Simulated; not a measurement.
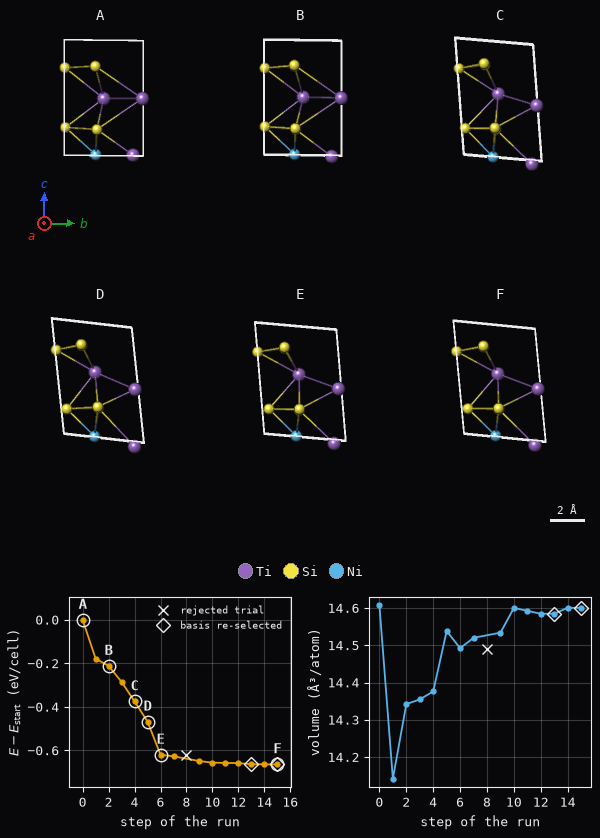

Frames of a relaxation of solid Ti$_{3}$Si$_{4}$Ni (a generated structure, set up in P1) (coarse preliminary run), marked on the history of the run. A ball-and-stick model of the cell of the calculation, seen along the a axis.

Theory: DFT PBE, scalar-relativistic, plane waves, PAW.

Input file:
```yaml
crystal:
  lattice:
    - [-3.6292692768, 0.0607297566, -0.0196477684]
    - [-0.0247922372, 0.0267136097, -4.6972195472]
    - [0.1139394728, -6.8571346773, 0.0397194066]
  atoms:
    - { symbol: Ti, position: [0.9889169638, 0.9887910345, 0.4979510149] }
    - { symbol: Ti, position: [0.5053015663, 0.4996757843, 0.4938724583] }
    - { symbol: Ti, position: [1.01728507, 0.8708344517, 1.0064560763] }
    - { symbol: Si, position: [1.0008179243, 0.4147345849, 0.2248482844] }
    - { symbol: Si, position: [0.9908702314, 0.3941010634, 0.7730418985] }
    - { symbol: Si, position: [0.4910810536, 0.0108302504, 0.757165502] }
    - { symbol: Si, position: [0.5084331179, 0.0162330137, 0.2396837103] }
    - { symbol: Ni, position: [0.4972940726, 0.3987998172, 0.0069810553] }
basis:
  ecutwfc: 420
kpoints:
  mp_grid: { grid: [6, 6, 4] }
hamiltonian:
  xc: pbe
scf:
  occupations: { method: gaussian, width: 0.2 }
  lower_state_search: "off"
output:
  forces: true
  stress: true
  eigenvalues: true
relax:
  adjacent_minimum: "off"
  f_tol: 0.025
  max_steps: 60
  cell: { stress_tol: 0.25 }
```

Command:
```bash
dft run input.yaml --threads 4 --pin off --max-ram 8192MiB --backend cpu --events-out ev --progress --plain --runs-dir out
```

Q: Describe the path.

A: The atom that moves furthest relative to the cell is Ti2 (0.49 Å roughly along +c). By element the largest moves are Ti 0.49 Å, Si 0.33 Å, Ni 0.05 Å. The drawn cell changes at constant volume: a 3.630 → 3.625 Å (−0.1 %), b 4.697 → 4.870 Å (+3.7 %), c 6.858 → 6.742 Å (−1.7 %), α 90.7° → 101.1°, β 91.9° → 90.0°, γ 89.4° → 90.0°. Some distances before and after: Ti2–Si7 3.004 → 3.995 Å, Ti1–Si5 3.389 → 4.129 Å, Ti1–Si4 3.266 → 2.614 Å, Ti2–Si6 2.989 → 2.539 Å. Bond angles that change, for instance: Si5–Ni8–Si5 97.1° → 104.0°, Si6–Ni8–Si7 84.8° → 89.8°, Si4–Ni8–Si6 117.0° → 121.4°. The space group (tolerance 0.01 Å) goes from P1 (No. 1) to Pm (No. 6). Over 12 accepted moves (15 points after the start) the energy falls by 0.664 eV per cell of the calculation. Largest force component: 0.77 eV/Å at the start, 0.0068 eV/Å at the end. Pressure: −1.82 GPa at the start and −0.02 GPa at the end. The line search rejected the trial step at point 8 of the run, counted from 0. The SCF was repeated twice at an unchanged geometry on a basis and grid sized afresh for the cell, which shifted the energy by 5.3 meV per cell of the calculation at most. The run took 6.2 min on 4 threads of Intel(R) Xeon(R) Processor @ 2.50GHz (Skylake/Cascade Lake) (shared host), peak memory 0.69 GiB. Energy changes below include the shifts from bases selected anew. From step 0 to 2: Ti3 moves most (0.09 Å), volume −1.8 %, energy −0.211 eV per cell of the calculation. From step 2 to 4: Ti2 moves most (0.32 Å), volume +0.2 %, energy −0.163 eV per cell of the calculation. From step 4 to 5: Ti2 moves most (0.22 Å), volume +1.1 %, energy −93.2 meV per cell of the calculation. From step 5 to 6: Si4 moves most (0.14 Å), volume −0.3 %, energy −0.152 eV per cell of the calculation. From step 6 to 15: Ti3 moves most (0.06 Å), volume +0.7 %, energy −44.1 meV per cell of the calculation.

| step | E − E(0), meV/atom | largest force component, eV/Å | pressure, GPa | volume, Å³/atom | note |
| --- | --- | --- | --- | --- | --- |
| 0 | 0.00 | 0.7659 | -1.82 | 14.607 |  |
| 1 | -22.27 | 0.2956 | 1.39 | 14.142 |  |
| 2 | -26.43 | 0.1983 | -0.44 | 14.342 |  |
| 3 | -35.64 | 0.7846 | 1.10 | 14.355 |  |
| 4 | -46.82 | 0.7560 | 2.10 | 14.376 |  |
| 5 | -58.47 | 0.9251 | 1.47 | 14.539 |  |
| 6 | -77.46 | 0.2515 | 0.59 | 14.492 |  |
| 7 | -78.37 | 0.2241 | -0.32 | 14.520 |  |
| 8 | -77.65 | 0.3959 | 0.21 | 14.490 | rejected |
| 9 | -81.10 | 0.0612 | -0.09 | 14.534 |  |
| 10 | -81.99 | 0.0725 | -0.16 | 14.600 |  |
| 11 | -82.18 | 0.0417 | 0.01 | 14.592 |  |
| 12 | -82.24 | 0.0200 | -0.04 | 14.585 |  |
| 13 | -82.91 | 0.0204 | 0.08 | 14.585 | same geometry, new basis |
| 14 | -82.98 | 0.0069 | -0.02 | 14.601 |  |
| 15 | -82.98 | 0.0068 | -0.02 | 14.601 | same geometry, new basis |

Limits of the set-up: an element that often carries a moment was run without spin polarisation.
